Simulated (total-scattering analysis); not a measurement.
# The surroundings of an atom in liquid C

Liquid C at 6900 K, in a periodic box of 64 atoms; ab initio molecular dynamics, DFT, PBE, plane waves, PAW, Nose-Hoover chain, no spin, fixed volume, run in the unnamed code. The density is 2.90 g/cm³, the mean pressure 45.6 GPa. All curves are averages over 1.4 ps. Such a short run of a small cell gives bond lengths well, but not slow rearrangements or the number of rare bonds. It starts from the last frame of a classical run.

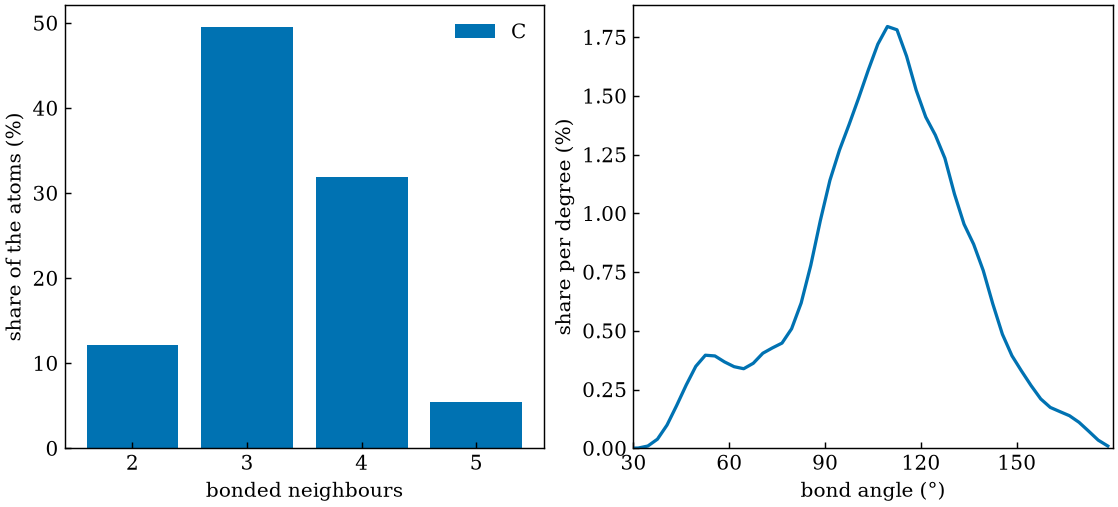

Two atoms count as bonded up to 1.92 Å for C–C, the first minimum of their pair function. 50 % of the C atoms have three neighbours (3.31 on average). The angle between two bonds at an atom is most often about 111°.

Values given without a source come from calculations.

Cost of the run (unnamed code, dynamics of 2694 steps, PBE, C, 64 atoms, k-mesh 1×1×1, cutoff 420 eV): 90 min of wall time on 4 threads of Arm Neoverse V1, shared host.
